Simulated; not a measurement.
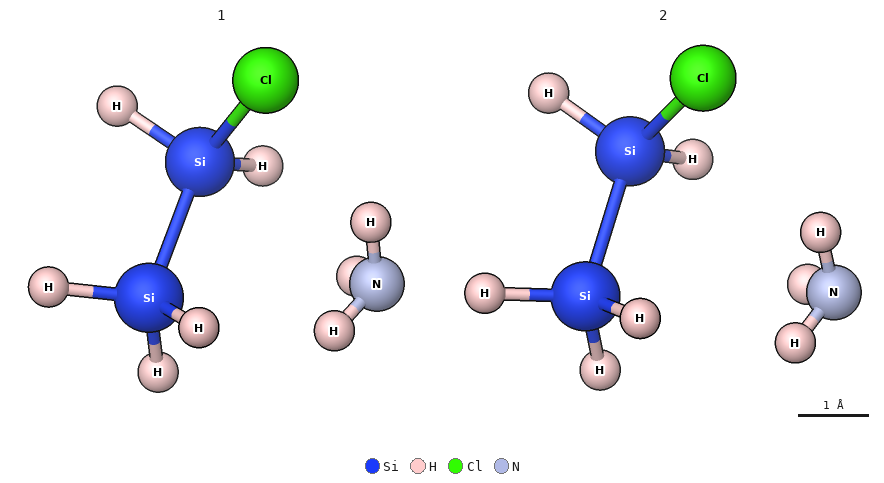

Two geometries of Si2NH8Cl, drawn at one scale. One is the start of a relaxation, the other its converged end. Style: ball-and-stick. Shown at a tilt.

Level of theory: UKS B3LYP-D4/cc-pVDZ. Set-up: collinear spin; force threshold 0.03 eV/Å; at most 50 steps.

**Which geometry has the lower energy?**

Structure 2 is the relaxed one. The run was meant to prepare an end point of a later path (reaction) calculation, from a guessed geometry; whether the relaxed structure still is that end point isn't judged here. The energy falls by 0.165 eV in 5 geometry steps. Largest force component: 1.3 eV/Å at the start, 0.026 eV/Å at the end. The atom that moves furthest after the best rigid fit is an H atom (0.33 Å). Largest moves by element: H 0.33 Å, N 0.25 Å, Si 0.24 Å, Cl 0.08 Å. Among the contacts that change: Si–Si 2.259 → 2.362 Å, H–Si 1.500 → 1.494 Å, Cl–Si 2.119 → 2.114 Å, H–N 1.017 → 1.022 Å. Bond angles that change, for instance: Si–Si–H 117.4° → 112.9°, Si–Si–H 108.0° → 112.2°, Si–Si–H 113.6° → 110.4°. Cost: 31 s on 4 threads of Arm Neoverse N1, on a shared host, peak memory 0.37 GiB.
